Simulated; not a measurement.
# Vibrations at V_B-H4 in BN (F-43m)

Aim: the vibrational modes that V_B-H4 brings to BN (F-43m) at charge 0. Model: a cell of 64 host atoms with 1 B taken out and 4 H put in, relaxed beforehand.

Calculated with an electronic-structure code; plane-wave PAW DFT, r2SCAN; finite-displacement force constants among the atoms nearest to a defect, the others at rest.

## 1. Starting point

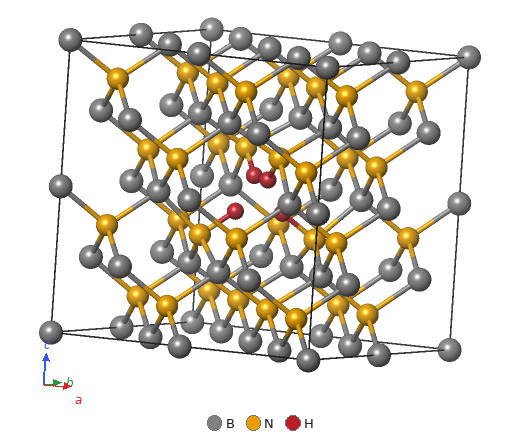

The starting structure, seen from a free direction (boron grey, nitrogen orange, hydrogen red). Bonds to atoms that aren't drawn are left out. Some periodic images of atoms are drawn too.

The cell holds 67 atoms: 31 B, 32 N and 4 H. Cell: a = 7.219 Å, b = 7.219 Å, c = 7.219 Å, α = 90.0°, β = 90.0°, γ = 90.0°. It derives from BN (space group F-43m). Nearest the centre at fractional (0.500, 0.500, 0.500): H65 at 0.73 Å, H66 at 0.74 Å, H64 at 0.74 Å, H67 at 0.74 Å, N31 at 1.79 Å, N46 at 1.80 Å, N8 at 1.80 Å, N53 at 1.81 Å.

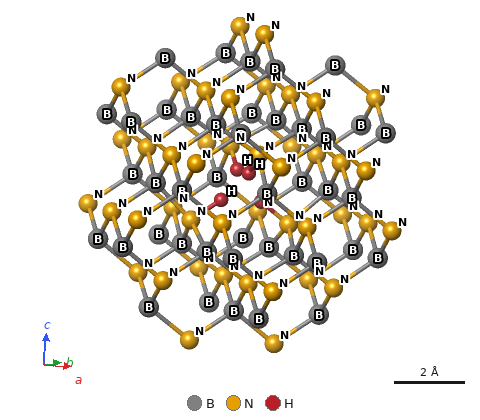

The atoms within 5 Å of the centre.

As a file:

```xyz
67
Lattice="7.2195 0.0000 0.0000 0.0000 0.0000 -7.2195 0.0000 7.2195 0.0000" Properties=species:S:1:pos:R:3 pbc="T T T"
B     0.0030   -0.0072    0.0012
B    -0.0040    1.7941   -1.8000
B     1.8042    1.7941    0.0081
B     1.8042   -0.0141   -1.8000
N     0.8851    2.6986   -0.8810
N     0.8851    0.8750   -2.7046
N     2.7087    0.8750   -0.8810
N     2.5727    2.5625   -2.5685
B     0.0029    3.6026    0.0012
B     0.0099    5.4111   -1.8000
B     1.8042    5.4111   -0.0058
B     1.7750    3.5857   -1.7709
N     0.9054    6.3099   -0.9012
N     0.9073    4.5033   -2.7078
N     2.7120    4.5033   -0.9031
N     2.7120    6.3080   -2.7078
B     0.0029   -0.0071   -3.6085
B     0.0099    1.7941   -5.4171
B     1.7751    1.7649   -3.5917
B     1.8042   -0.0002   -5.4171
N     0.9072    2.7018   -4.5093
N     0.9053    0.8952   -6.3159
N     2.7120    0.8971   -4.5093
N     2.7119    2.7018   -6.3140
B     0.0030    3.6026   -3.6085
B    -0.0040    5.4111   -5.4171
B     1.7750    5.4402   -3.6254
B     1.7750    3.6195   -5.4462
N     0.8851    6.3302   -4.5125
N     0.8851    4.5065   -6.3361
N     2.5726    4.6426   -4.6486
N     2.7087    6.3302   -6.3361
B     3.6127   -0.0071    0.0012
B     3.5958    1.7649   -1.7709
B     5.4212    1.7941   -0.0058
B     5.4212   -0.0002   -1.8000
N     4.5134    2.7018   -0.9031
N     4.5134    0.8971   -2.7078
N     6.3200    0.8952   -0.9012
N     6.3181    2.7018   -2.7078
B     3.6127    3.6026    0.0012
B     3.6296    5.4402   -1.7709
B     5.4212    5.4111    0.0081
B     5.4503    3.6194   -1.7709
N     4.5167    6.3302   -0.8810
N     4.6527    4.6426   -2.5685
N     6.3403    4.5065   -0.8810
N     6.3403    6.3302   -2.7046
B     3.6127   -0.0072   -3.6086
B     3.6296    1.7649   -5.4462
B     5.4503    1.7649   -3.6254
B     5.4212   -0.0141   -5.4171
N     4.6527    2.5625   -4.6486
N     4.5167    0.8750   -6.3361
N     6.3403    0.8750   -4.5125
N     6.3403    2.6986   -6.3361
B     3.5958    5.4402   -5.4462
B     5.4503    5.4402   -3.5917
B     5.4503    3.5857   -5.4462
N     4.5134    6.3080   -4.5093
N     4.5134    4.5033   -6.3140
N     6.3181    4.5033   -4.5093
N     6.3200    6.3099   -6.3159
H     3.1870    3.1770   -3.1829
H     3.1871    4.0283   -4.0342
H     4.0383    4.0283   -3.1829
H     4.0383    3.1769   -4.0343
```

The cell's shortest repeat is 7.2 Å.

## 2. Vibrational modes, charge 0, moment 1

Forces under small displacements give the force constants. A mode that lives on the defect needs only the atoms around it, at up to six displacements each.

The 14 atoms nearest to the defect's starting centre are displaced in turn, the others stay at rest.

The choice cuts a shell of neighbours at 2.60 Å, so modes on the outermost atoms depend on the cut, which can also split degenerate modes.

The input, phon.q0_M1/input.yaml:

```yaml
crystal:
  lattice:
    - [7.21946078, 0.0, 0.0]
    - [0.0, 0.0, -7.21946078]
    - [0.0, 7.21946078, 0.0]
  atoms:
    - { symbol: B, position: [0.00041060269, -0.00016380005, -0.00099203028] }
    - { symbol: B, position: [-0.00055032525, 0.24933015293, 0.24850342309] }
    - { symbol: B, position: [0.24990459148, -0.00112391704, 0.24850375031] }
    - { symbol: B, position: [0.24990507268, 0.24933161358, -0.00195255677] }
    - { symbol: "N", position: [0.12260118909, 0.12202779693, 0.37379422569] }
    - { symbol: "N", position: [0.12260116507, 0.37462221081, 0.1212016492] }
    - { symbol: "N", position: [0.37519679951, 0.12202844855, 0.12120231704] }
    - { symbol: "N", position: [0.35635406473, 0.35577903438, 0.35494996177] }
    - { symbol: B, position: [0.00040858282, -0.0001632327, 0.49900921572] }
    - { symbol: B, position: [0.00137185425, 0.24933135313, 0.74951397469] }
    - { symbol: B, position: [0.24990486609, 0.00079856862, 0.74951374055] }
    - { symbol: B, position: [0.24586933592, 0.24529512839, 0.49667041853] }
    - { symbol: "N", position: [0.12540419586, 0.12482983315, 0.87401385144] }
    - { symbol: "N", position: [0.12566817083, 0.37507130053, 0.62377265052] }
    - { symbol: "N", position: [0.37564608549, 0.12509324682, 0.62377195067] }
    - { symbol: "N", position: [0.37564585862, 0.37507197687, 0.87374946607] }
    - { symbol: B, position: [0.00040856149, 0.49983635261, -0.00098873048] }
    - { symbol: B, position: [0.00137106212, 0.75034126591, 0.24850448569] }
    - { symbol: B, position: [0.24587050547, 0.49749899753, 0.24446976711] }
    - { symbol: B, position: [0.24990452468, 0.75034141945, -3.041348e-05] }
    - { symbol: "N", position: [0.12566698894, 0.6246026084, 0.37424188285] }
    - { symbol: "N", position: [0.12540359171, 0.87484310174, 0.12400049204] }
    - { symbol: "N", position: [0.37564474661, 0.62460175888, 0.12426351164] }
    - { symbol: "N", position: [0.37564393165, 0.87457922285, 0.37424169097] }
    - { symbol: B, position: [0.00041017159, 0.49983627475, 0.4990069075] }
    - { symbol: B, position: [-0.00055124838, 0.75034097707, 0.74951414393] }
    - { symbol: B, position: [0.24586802481, 0.50217647394, 0.75355085364] }
    - { symbol: B, position: [0.24586808617, 0.75437742199, 0.50134679292] }
    - { symbol: "N", position: [0.12259946607, 0.62504957872, 0.87681885177] }
    - { symbol: "N", position: [0.12259946702, 0.87764606473, 0.62422098936] }
    - { symbol: "N", position: [0.35634566852, 0.64390171742, 0.64307163666] }
    - { symbol: "N", position: [0.37519703066, 0.87764676717, 0.87681958835] }
    - { symbol: B, position: [0.50041026755, -0.00016383732, -0.00098840585] }
    - { symbol: B, position: [0.49807380252, 0.24529792006, 0.24447105611] }
    - { symbol: B, position: [0.75091604387, 0.00079717918, 0.24850403709] }
    - { symbol: B, position: [0.75091553996, 0.24933015256, -2.994316e-05] }
    - { symbol: "N", position: [0.62517754715, 0.12509245731, 0.37424159781] }
    - { symbol: "N", position: [0.62517670503, 0.37506962037, 0.12426373795] }
    - { symbol: "N", position: [0.87541825725, 0.12482830587, 0.12400022729] }
    - { symbol: "N", position: [0.87515423585, 0.37506854205, 0.37424096681] }
    - { symbol: B, position: [0.50041083546, -0.00016369414, 0.49900656975] }
    - { symbol: B, position: [0.50275101801, 0.24529583577, 0.75354906924] }
    - { symbol: B, position: [0.75091446927, -0.00112514006, 0.74951429689] }
    - { symbol: B, position: [0.75494956354, 0.24529614025, 0.50134549169] }
    - { symbol: "N", position: [0.62562426284, 0.12202679689, 0.87681806537] }
    - { symbol: "N", position: [0.64447333548, 0.35577579227, 0.6430673521] }
    - { symbol: "N", position: [0.87821782505, 0.12202756065, 0.62422083684] }
    - { symbol: "N", position: [0.87821942677, 0.37462270547, 0.87681891218] }
    - { symbol: B, position: [0.50041107038, 0.49983704963, -0.00099203378] }
    - { symbol: B, position: [0.50274758302, 0.75437460729, 0.24447023673] }
    - { symbol: B, position: [0.75494800017, 0.5021720479, 0.24447106957] }
    - { symbol: B, position: [0.7509152405, 0.75034095807, -0.00195063] }
    - { symbol: "N", position: [0.64446904527, 0.64389276015, 0.35494881955] }
    - { symbol: "N", position: [0.62562431984, 0.87764431698, 0.12120264417] }
    - { symbol: "N", position: [0.87821717735, 0.62504914998, 0.12120330903] }
    - { symbol: "N", position: [0.8782180166, 0.87764426727, 0.37379475805] }
    - { symbol: B, position: [0.49807125148, 0.75437749919, 0.75355027118] }
    - { symbol: B, position: [0.75495096289, 0.49749794819, 0.75354967447] }
    - { symbol: B, position: [0.75494932371, 0.75437508645, 0.49667099567] }
    - { symbol: "N", position: [0.62517631205, 0.6246019761, 0.87375088778] }
    - { symbol: "N", position: [0.62517560714, 0.87457895536, 0.62377344534] }
    - { symbol: "N", position: [0.87515429667, 0.6246014801, 0.62377365907] }
    - { symbol: "N", position: [0.87541735073, 0.87484256766, 0.87401472723] }
    - { symbol: H, position: [0.44144447374, 0.44087734334, 0.44006053483] }
    - { symbol: H, position: [0.44145329423, 0.55879644672, 0.55797576266] }
    - { symbol: H, position: [0.55936832241, 0.44088464309, 0.55797678756] }
    - { symbol: H, position: [0.5593670866, 0.55880464658, 0.4400518843] }
  host:
    repeats: [2, 2, 2]
    atoms:
      - { symbol: B, position: [0.0, 0.0, 0.0] }
      - { symbol: B, position: [0.0, 0.5, 0.5] }
      # ... 6 more atoms of the perfect host
basis:
  ecutwfc: 500
  xc_grid: 2
hamiltonian:
  xc: r2scan
kpoints:
  mp_grid: { grid: [1, 1, 1] }
magnetization:
  spin_polarized: true
  initial_magnetization: 1
  spin_locking: { lock_magnetization: hard }
scf:
  occupations: { method: fermi_dirac, width: 0.01 }
  max_iter: 80
output: {}
checkpoint:
  read: "../q0_M1.relax_smeared.run"
  write: "../phon.q0_M1.run"
  compress: false
  write_wavefunctions: false
  write_every: 100000
phonons:
  supercell: [1, 1, 1]
  displaced_sites: [7, 11, 26, 27, 30, 41, 45, 52, 56, 57, 63, 64, 65, 66]
```

The run is started by

```bash
dft run input.yaml --threads 4 --pin off --max-ram 8478MiB --backend cpu --events-out ev --progress --plain --runs-dir out
```

Numbers of over 12 decimals in the logs are rounded to 6 here.

Output:

```text
[... repeated set-up lines and file paths are left out, and long positions are rounded to six places ...]
Warning: the atoms were moved onto the symmetric positions of the space group found under crystal.symmetry.tolerance 1.0e-5 (fractional; [...]
Warning: at least one further symmetry operation maps every atom of the structure, as the run holds it, onto an atom to within 1.16e-5 (fractional), and is not used: to satisfy it, and what else the atoms miss by up to 2.00e-5, twice [...]
Warning: basis.xc_grid 2: finite-displacement phonons take 5 at the least, and a number is run as typed, so the frequencies can be off [figures from the program's tests cut]
Warning: This run holds its total moment fixed (magnetization.spin_locking.lock_magnetization: hard) and mixes its density by anderson or broyden (scf.mixing.algorithm, typed or taken by auto). [...]
Warning: checkpoint.read: the run can stay near the saved state's solution: 9 site(s) moved relative to the saved geometry (max |Δs| = 4.325e-6 fractional); [...]
Engine: dft, x86_64-unknown-linux-gnu
Pseudopotentials: kind: paw
Pseudopotential: B, paw, valence charge 3, recommended cutoff 500 eV (meta_gga), B.paw
Pseudopotential: N, paw, valence charge 5, recommended cutoff 500 eV (meta_gga), N.paw
Pseudopotential: H, paw, valence charge 1, recommended cutoff 500 eV (meta_gga), H.paw
Functional definition: r2SCAN
  parameter k0 = 0.174
  parameter k1 = 0.065
  parameter a1 = 4.9479
  exchange = r2scan_x(k0 = k0, k1 = k1, a1 = a1)
  correlation = r2scan_c
Crystal: 67 atoms, lattice volume = 376.283 Å³
Basis set: ecut = 500 eV, 9627 PW (Γ), exchange–correlation on 108×108×108 points (8 copies of the dense FFT grid, shifted against one another)
Bands: 196, of which v1, the nominal top of the filled ones, is band 129 counted from 1 (128 counted from 0)
Symmetry: 2 space group operations
k-points: 1
Non-local potential: B, projectors of the file, l = 0: 2, l = 1: 2, l = 2: 1
Non-local potential: N, projectors of the file, l = 0: 2, l = 1: 2, l = 2: 1
Non-local potential: H, projectors of the file, l = 0: 2, l = 1: 1
PAW form: soft (Blöchl's): semilocal exchange-correlation on the pseudo side does not see the compensation charge
PAW frozen core: B, regenerated for the run's functional (the file was generated under x = pbe(κ = 0.804, μ = 0.219515), c = pbe(β = 0.066725))
PAW frozen core: N, regenerated for the run's functional (the file was generated under x = pbe(κ = 0.804, μ = 0.219515), c = pbe(β = 0.066725))
PAW one-centre angular grid: B, 302 points (default); XC on 160 Gauss nodes
PAW one-centre angular grid: N, 302 points (default); XC on 160 Gauss nodes
PAW one-centre angular grid: H, 302 points (default); XC on 160 Gauss nodes
[...]
E_vxc        = -4115.202915  (∫ρ·V_xc dr)
  E_paw        = -6630.415557  (= ΣΔE_a)
  E_vpaw       = -746.841329  (= ΣTr[D̂ρ^β])
  E_aug_tail   = -0.001234  (compensation charges beyond the density's cutoff)
  E_vtau       = 225.668238  (kinetic-family band-sum trace: ∫τ·v_τ [+ j·A + Jᵃ·Aᵃ] dr)
  E_ewald      = -11402.738081
  E_core_change = -1.517771  (= ΣΔE_core)
  E_smearing   = -0.000000  (= −TS)
  E_closure    = -0.000000  (closes the sum)
  Σ components = -17304.769226   (vs F -17304.769226, Δ=0.00e0)
--- Forces (eV/Å), atoms counted from 1 ---
  atom   1  B      0.00005553    -0.00011023     0.00005553
  atom   2  B     -0.00009721    -0.00024296     0.00004391
  [... 5 atoms left out ...]
  atom   8  N      0.00015663     0.00000968    -0.00020672
  [... 18 atoms left out ...]
  atom  27  B     -0.00018770    -0.00004125     0.00045184
  [... 3 atoms left out ...]
  atom  31  N      0.00031934    -0.00022800     0.00031934
  [... 14 atoms left out ...]
  atom  46  N     -0.00011614    -0.00017658    -0.00011614
  [... 6 atoms left out ...]
  atom  53  N     -0.00020672     0.00000968     0.00015663
  [... 3 atoms left out ...]
  atom  57  B      0.00045184    -0.00004125    -0.00018770
  [... 6 atoms left out ...]
  atom  64  H     -0.00020546    -0.00029942     0.00034541
  atom  65  H     -0.00055653     0.00043192    -0.00055653
  atom  66  H      0.00050739     0.00042803     0.00050739
  atom  67  H      0.00034541    -0.00029942    -0.00020546
  max |Σ_I F_I| component: 6.81e-3 eV/Å
--- Band table (eV) ---
  k-point 0 ↑: bands = ["-10.4935", "-8.6357", "-8.4844", "-8.4844", [... 188 left out ...] "24.6320", "24.7567", "24.7567", "24.8776"]
  k-point 0 ↓: bands = ["-10.4333", "-8.4447", "-8.4275", "-8.4275", [... 188 left out ...] "24.6907", "24.7709", "24.7709", "24.8805"]
--- Phonons: 50 displaced members + reference (amplitude 0.0025 Å, Σ member SCF iterations 382) ---
  symmetry images taken by strict's conditions (phonons.symmetry_images: auto; settled by no image being taken that strict refuses)
  force constants formed among 14 of 67 sites (N 7, B 11, B 26, B 27, N 30, B 41, N 45, N 52, B 56, B 57, H 63, H 64, H 65, H 66); the other 53 at rest. The modes move the named sites alone.
  the frequencies, the zero-point energy and the sums are of the block with the acoustic sum rule laid on its rows. Row sums over every site: 6.0e-2 eV/Å² at the most
  transpose residual: 3.2e-3 eV/Å²
  largest component of a force at the reference: 6.0e-4 eV/Å on a named site, 7.3e-4 eV/Å on a site at rest
  frequencies among the named sites at Γ of the cell (cm⁻¹): 563.81 577.56 592.72 623.52 624.78 643.50 713.80 724.32 777.33 816.20 825.57 831.04 832.83 853.47 870.27 872.06 886.01 913.03 929.98 940.77 952.02 967.35 975.69 988.08 1012.29 1026.12 1053.23 [...]
  unstable modes among the named sites: 0
  frequencies as built, with no sum rule (cm⁻¹): 563.97 577.86 593.05 623.33 624.18 642.67 713.23 724.09 776.99 816.16 825.28 830.72 832.81 853.55 870.12 872.03 886.04 913.03 930.02 940.81 952.07 967.38 975.75 988.05 1012.24 1025.94 1052.92 1082.17 1090.01 [...]
  zero-point energy: 2.916898 eV/cell   skipped modes (ω ≤ 0): 0
  not written: the harmonic force-constant file, the file of eigenvectors (these modes' are written with the force constants), the density of states and the dispersion, which are of every site
[key lines of the parts left out:]
SCF converged after 2 iterations
Magnetization: 1.0000 μB (129.0000 up, 128.0000 down)
Free energy (F): -17304.769226 eV
Fermi energy:    15.584367 (↑ 15.585536, ↓ 13.547667) eV
```

Run time: 2.4 min. Hardware: 4 threads of AMD EPYC 9R45, shared host; peak memory 1.1 GiB.

In the SCF lines HF is the Harris–Foulkes energy and dr2 the Hartree energy of the density residual, in eV; the loop may stop once dr2 is under the threshold and the program's other checks hold. Hψ counts applications of the Hamiltonian.

Frequencies (cm⁻¹): 564, 578, 593, 624, 625, 644, 714, 724, 777, 816, 826, 831, 833, 853, 870, 872, 886, 913, 930, 941, 952, 967, 976, 988, 1012, 1026, 1053, 1082, 1090, 1103, 1248, 1249, 1249, 1348, 1349, 1350, 1564, 1564, 2342, 2346, 2349, 3432.

The highest modes, neighbours within 0.3 cm⁻¹ together, with the atoms that hold the largest share of the mass-weighted motion:

```csv
mode (cm⁻¹),modes,mostly on,share
3432,1,4 H atoms,0.97
2349,1,3 H atoms,0.90
2346,1,4 H atoms,0.93
2342,1,3 H atoms,0.91
1564,2,4 H atoms,0.97
1350,1,4 H atoms,0.82
1349,1,4 H atoms,0.81
1348,1,4 H atoms,0.82
1249,1,4 H atoms,0.85
1248,2,4 H atoms,0.85
```

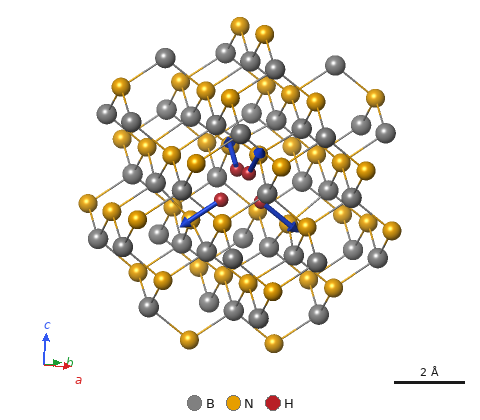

Displacements in the mode at 3432 cm⁻¹; arrows are exaggerated.

The same force constants with one atom's mass changed (harmonic; one of equivalent atoms and modes; a selection: the three modes with most weight on each atom were tried, and rows pass where the shift fits the atom's share).

```csv
atom,mass (u),new mass (u),mode (cm⁻¹),with the new mass (cm⁻¹),old over new
H65,1.008,2.014,2349,1832,1.282
H65,1.008,3.016,2349,1623,1.447
```

## 3. Results

```json
{
  "atoms displaced": "14",
  "highest modes": "3432, 2349, 2346, 2342 cm⁻¹",
  "highest mode lies on": "4 H atoms, share 0.97"
}
```

What this shows: The highest mode among the displaced atoms lies at 3432 cm⁻¹, with a share of 0.97 on 4 H atoms. More than 3 % above the host's highest zone-centre mode (1274 cm⁻¹, from a linear-response run of the host's unit cell, which may be at another functional or a lower cutoff, so it is good to some per cent) lie 3432 cm⁻¹ (4 H atoms), 2349 cm⁻¹ (3 H atoms), 2346 cm⁻¹ (4 H atoms), 2342 cm⁻¹ (3 H atoms), 1564 cm⁻¹ (2 modes, 4 H atoms), 1350 cm⁻¹ (4 H atoms) and 2 more. A mode above the host's spectrum can't spread into the crystal, and holding atoms can only lower the highest mode, so that one is local unless the host has higher modes off the zone centre. In the relaxed cell the nearest neighbours of H64 are N8 at 1.06 Å, H65 at 1.20 Å and H66 at 1.20 Å. Deuterium moves the 2349 cm⁻¹ mode to 1832 cm⁻¹, a ratio of 1.282 against √2 = 1.414 for a hydrogen on a fixed wall. These values are harmonic: anharmonicity lowers a free stretch of hydrogen by some per cent, and for hydrogen in a short hydrogen bond or a bridge it is much larger. Limits: harmonic modes at zero temperature, the far atoms held, one cell of 67 atoms sampled at the zone centre, and r2SCAN's own bond lengths, which move frequencies by a few per cent. The run warns that the grid of the exchange–correlation energy is coarse for finite displacements.

[Logs are printed without paths, hosts, clocks, repeated set-up lines and the standing remarks that a program may print on its own settings, such as how far it seeks lower states.]

[Hosts, paths, dates, database ids (printed as entryN), source tags and the programs' standing remarks are cut or masked in the printed files.]

[For some hosts the program warned that the k-mesh of the response run may be too coarse for force constants and the static dielectric constant; such warnings are not shown here.]
